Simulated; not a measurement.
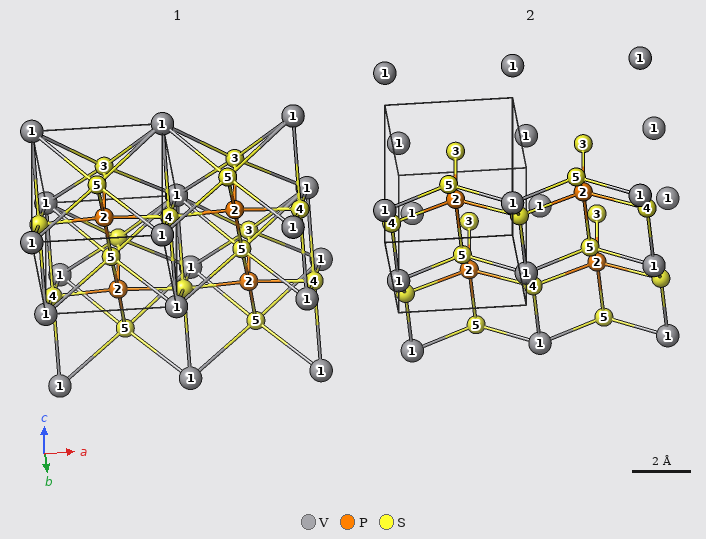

Two geometries of crystalline VPS$_{3}$ (built on the tetragonal perovskite type) (coarse preliminary run), drawn at one scale. One is the start of a relaxation, the other its converged end. A ball-and-stick model of the cell of the calculation, repeated 2 × 2 × 1 with one cell outlined, seen from a free direction.

Computed with DFT PBE, scalar-relativistic, plane waves, PAW. Set-up: plane-wave cutoff 420 eV; k-point mesh 4 × 4 × 4; occupations gaussian; smearing width 0.1 eV; collinear spin; cell and atoms relaxed; force threshold 0.04 eV/Å; at most 70 steps.

**Which one is relaxed?**

Structure 2 is the relaxed one. Case: tetragonal perovskite type (P4mm, No. 99). The largest move relative to the cell is that of V1, 1.32 Å along +c. By element the largest moves are V 1.32 Å, S 0.51 Å, P 0.15 Å. The volume changes by +18.1 %, with a = b 4.530 → 4.430 Å (−2.2 %), c 4.587 → 5.666 Å (+23.5 %). Near-neighbour distances that change, for instance: V1–S4 3.273 → 5.240 Å, P2–S3 2.477 → 3.678 Å, V1–S4 (another image) 3.175 → 2.397 Å, V1–S3 3.205 → 3.679 Å. Bonds break, among them: P2–S3 (2.48 → 3.68 Å). Bond angles that change, for instance: S4–V1–S4 91.0° → 135.0°, V1–S4–V1 91.0° → 135.0°, P2–S4–P2 173.0° → 138.8°. The space group stays P4mm (No. 99). The energy falls by 2.951 eV per cell of the calculation in 16 accepted moves (19 points after the start). The largest force component goes from 0.86 to 0.01 eV/Å. The pressure goes from −2.03 to 0.00 GPa. The line search rejected the trial step at point 15 of the run. At 2 points the geometry stayed and the basis and grid were re-selected for the new cell (energy shift of 32.5 meV per cell of the calculation at most each time).

Run time: the PBE cell relaxation behind this (5 atoms in its input) took 3.6 min on one thread of Arm Neoverse V1, with a peak memory of 0.42 GiB. Launch command: `dft run input.yaml --threads 1 --pin off --max-ram 2560MiB --backend cpu --events-out ev --progress --plain --runs-dir out`. The host was shared, so the time is rough. The program was a development build.
